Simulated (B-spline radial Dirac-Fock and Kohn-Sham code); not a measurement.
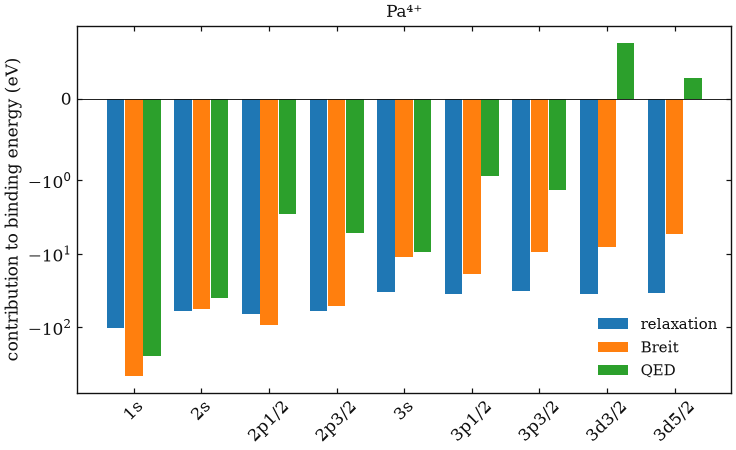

Bars give the relaxation, Breit and QED contributions (eV) to the binding energies of the deepest subshells, counted from the Koopmans value, on an axis that is logarithmic beyond ±1 eV. Species: the ion Pa⁴⁺, configuration [Rn] 5f1, inside a Watson sphere of charge −4 and radius 1.8 Å that stands in for a crystal. Level of theory: Dirac–Fock ΔSCF (average of configuration, Fermi nucleus, Breit and QED terms, no correlation); calculated with a B-spline radial atomic code. Open shells are averaged over j.

How does the QED term of 2p1/2 compare with that of 1s?

Answer. −2.9 eV against −246 eV; the QED terms are weighted to the region near the nucleus, where s electrons have the most density.

For which subshell is the relaxation energy largest in size?

Answer. 1s, −102 eV.

Which correction is largest for 1s?

Answer. Breit, −462 eV.
